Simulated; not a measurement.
## Electronic structure of Cu3H in real space

The calculation's input:

```
crystal:
  periodic: [false, false, false]
  atoms:
    - {symbol: Cu, position_ang: [0.055850, 0.402942, -0.584153]}
    - {symbol: Cu, position_ang: [-0.344325, -0.170569, 1.709686]}
    - {symbol: Cu, position_ang: [0.268709, -1.890444, 0.320929]}
    - {symbol: H, position_ang: [0.019755, 1.658071, -1.446461]}
basis:
  gaussian: {orbitals: def2-TZVP, initial_orbitals: start.molden}
hamiltonian: {xc: pbe0, dispersion: d4}
scf: {omitted_lower_state_checks: [starts]}
output: {forces: true, orbitals: {seedname: orbitals}}
```

Command:

```sh
dft run in.yaml --threads 4 --pin off --events-out ev --progress --plain --max-ram 3916MiB
```

Geometry: PBE-D4/def2-TZVP.

Computed with an electronic-structure code, RKS PBE0-D4/def2-TZVP.

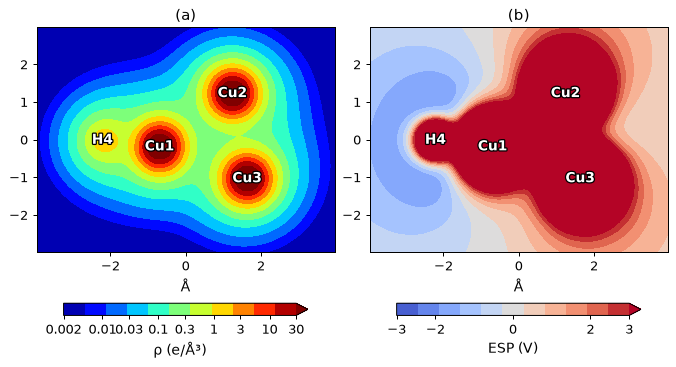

Figure 1. (a) total electron density; (b) molecular electrostatic potential on the molecular plane.

### Describe what can be read from this map.

Atoms in the plane: Cu and H.
Cu–Cu (2.29 Å): ρ is about 0.38 e/Å³ halfway.
Cu–H (1.52 Å): the density is about 1.2 e/Å³ at the midpoint.
Cu–Cu (2.40 Å): ρ is about 0.31 e/Å³ halfway.
Cu–Cu (2.47 Å): ρ at the midpoint is about 0.27 e/Å³.
In this plane, outside the dense part of the molecule, the potential is most negative (−1.9 V) near H4.

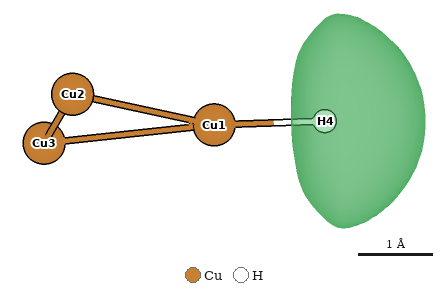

Figure 2. Isosurface of the ELF at 0.75 (green), seen from one side. Only the valence region is drawn (cores and ρ < 0.01 e/Å³ removed).

### Where are the electrons localised?

The surface consists of one region around a hydrogen nucleus. Along the contacts the grid gives the following. Cu–Cu (2.29 Å): the ELF is about 0.15 at the midpoint. Cu–H (1.52 Å): the ELF climbs to about 1 towards the hydrogen.

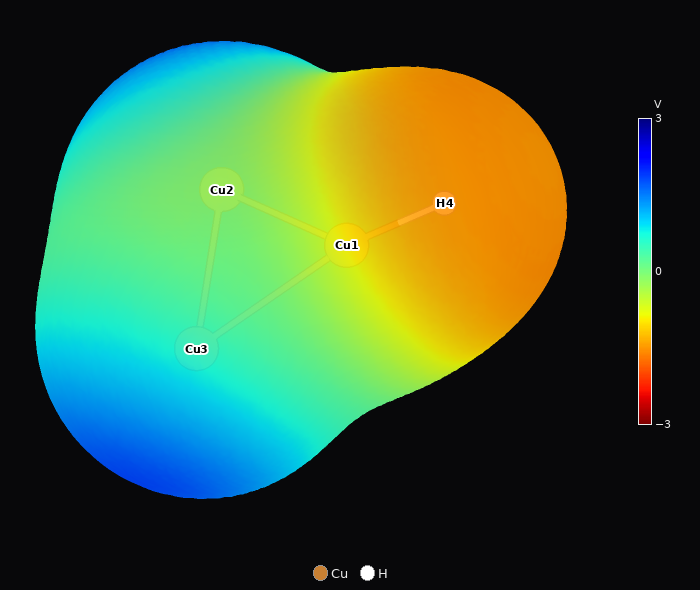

Figure 3. The electrostatic potential painted on the density surface at 0.001 e/bohr³, seen at a tilt; the colour scale runs from red (negative) to blue (positive).

### Which sites attract a positive test charge, and which a negative one?

A positive charge is drawn to the negative regions and a negative charge to the positive ones. The most negative region (about −1.6 V) lies over H4, the most positive (about +2.0 V) over Cu2.

Timing: a run of the PBE0-D4/def2-TZVP single point behind this (4 atoms in its input) needed 3.2 s (wall time) on 4 threads of Arm Neoverse V1. The host was shared, so the time is rough. The program was a development build.
